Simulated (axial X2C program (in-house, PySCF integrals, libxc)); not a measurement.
# RbP⁻: relativistic diatomic calculation

RbP⁻, single determinant with M_S = 3/2 and |Λ| = 0. Computed at this level: PBE0, spin-free X2C-1e, Rb dyall-acv3z, P dyall-av3z (cores contracted) (axial X2C program (in-house, PySCF integrals, libxc)).

**Input file**
```
{"zs": [37, 15], "q": -1, "bas": ["dyall-acv3z", "dyall-av3z"], "levels": ["PBE0", "HF", "BHandHLYP"], "cc": true, "r0": 3.04, "thr": -2.0, "nmax": 90, "npts": 10, "nst": 2, "ntry": 6}
```

The line is the task of a batch: nuclear charges, charge, bases, the levels to run, a first guess of the distance and further settings. This report covers PBE0 without spin-orbit coupling. The log is that of the reference distance 3.333 Å, started from orbitals converged before.

Launched within a batch (the task file carries these settings):
```bash
python <driver script> task.json out
```

**Log**
```
spin-free X2C-1e  PBE0
basis functions 199  fitting functions 1048  grid points 5088
iter        total energy     max residual
   1      -3322.764746829     4.31e-06
   2      -3322.764746835     2.76e-06
   3      -3322.764746836     1.50e-06
converged
one-electron -4789.25382083  Coulomb 1502.98750791  exact exchange -30.63674763  xc functional -93.97850358  nuclear repulsion 88.11681730
```

**The points of the curve**

| R (Å) | E (hartree) | dipole (D; origin at the first atom, positive when the second is positive) | highest filled (eV) | lowest empty (eV) |
| --- | --- | --- | --- | --- |
| 2.900 | −3322.756602 | 0.31 | 0.36 | 1.05 |
| 3.033 | −3322.761529 | −0.67 | 0.34 | 1.06 |
| 3.133 | −3322.763553 | −1.39 | 0.32 | 1.07 |
| 3.233 | −3322.764536 | −2.11 | 0.30 | 1.08 |
| 3.333 | −3322.764747 | −2.82 | 0.28 | 1.09 |
| 3.450 | −3322.764289 | −3.65 | 0.25 | 1.10 |
| 3.566 | −3322.763309 | −4.45 | 0.23 | 1.11 |
| 3.716 | −3322.761560 | −5.47 | 0.19 | 1.11 |
| 3.900 | −3322.759032 | −6.66 | 0.14 | 1.12 |
| 4.166 | −3322.755141 | −8.29 | 0.07 | 1.12 |

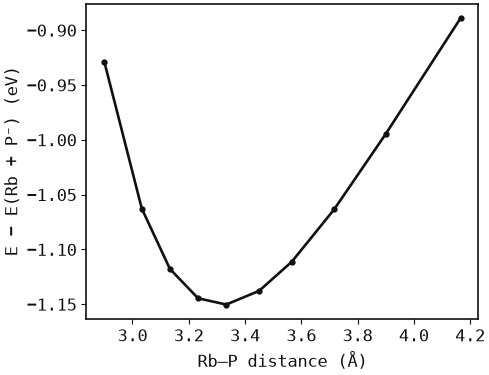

**Figure 1.** Energy at 10 bond lengths, for one set of occupations held fixed; the line joins the points. A polynomial of degree 6 through 9 points gives rₑ = 3.315 Å, ωₑ = 139.1 cm⁻¹, ωₑxₑ = 0.76 cm⁻¹ and Bₑ = 0.06758 cm⁻¹. The minimum lies 1.15 eV below Rb + P⁻, each computed as one determinant at the same level.

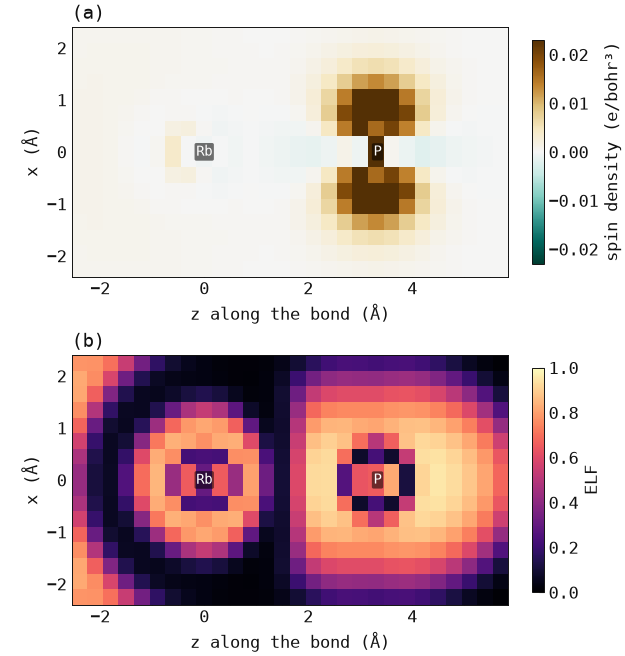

**Figure 2.** (a) spin density; (b) electron localisation function, in a plane that holds the axis, at 3.33 Å, on points 0.3 Å apart (one half computed, the other mirrored); the structure near the nuclei is finer than these points.

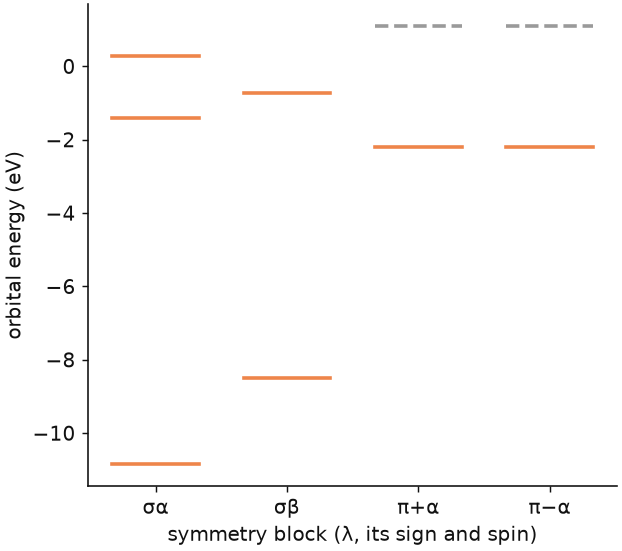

**Figure 3.** Orbital energies near the frontier at 3.33 Å, filled (solid) and empty (dashed); a label such as π−α means λ = −1 and α spin. The highest filled orbital (σα; 68 % Rb s, 26 % Rb p) lies at 0.28 eV, the lowest empty one (π−α; 100 % Rb p) at 1.09 eV. A filled level above zero is held only by the finite basis .

**Results in brief**

- outcome: converged; a filled level lies above zero
- bond length rₑ: 3.315 Å
- ωₑ: 139.1 cm⁻¹
- energy at the minimum: −3322.76476 hartree
- depth below the fragments: 1.15 eV
- largest ⟨S²⟩ along the curve: 3.77
- hardware: 1 thread of Arm Neoverse V1, 24 GiB of memory available, shared host
- wall time: 6.9 s

**Notes**

The highest filled level (PBE0, up to 0.36 eV) lies above zero. That is common for anions, where the functional's self-interaction leaves the outer electrons unbound; only the finite basis holds them, so such levels depend on it.
